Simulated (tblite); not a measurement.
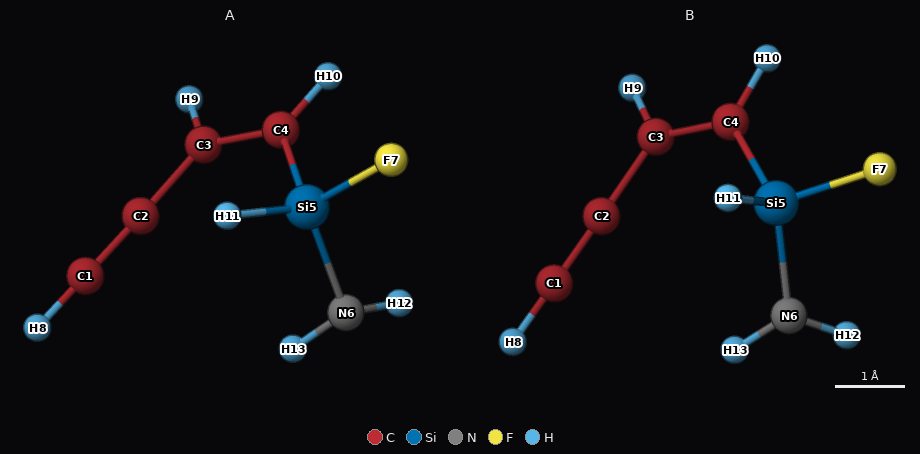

Two geometries of C₄H₆FNSi, drawn at one scale. One is the start of a relaxation, the other its converged end. A ball-and-stick model, seen at a tilt.

All numbers below come from GFN2-xTB geometry optimisation, gas phase (tblite). 

### Which geometry has the lower energy?

Structure B is the relaxed one. Over 129 geometry steps the energy falls by 9.55 kcal/mol. The largest move after the best rigid fit is that of F7, 0.80 Å. Largest moves by element: F 0.80 Å, H 0.75 Å, C 0.41 Å, N 0.32 Å, Si 0.15 Å. Near-neighbour distances that change, for instance: Si5–F7 1.688 → 1.615 Å, Si5–N6 1.778 → 1.716 Å, N6–H12 1.051 → 1.007 Å, C4–Si5 1.843 → 1.883 Å. Bond angles that change, for instance: C4–Si5–N6 107.7° → 117.2°, Si5–N6–H12 111.8° → 119.0°, C3–C4–Si5 118.0° → 124.7°. Among other motions, groups turn about C4–Si5 by about 30°, Si5–N6 by about 25°. The run took 0.57 s on 1 thread of Arm Neoverse V2, with other jobs on the host.
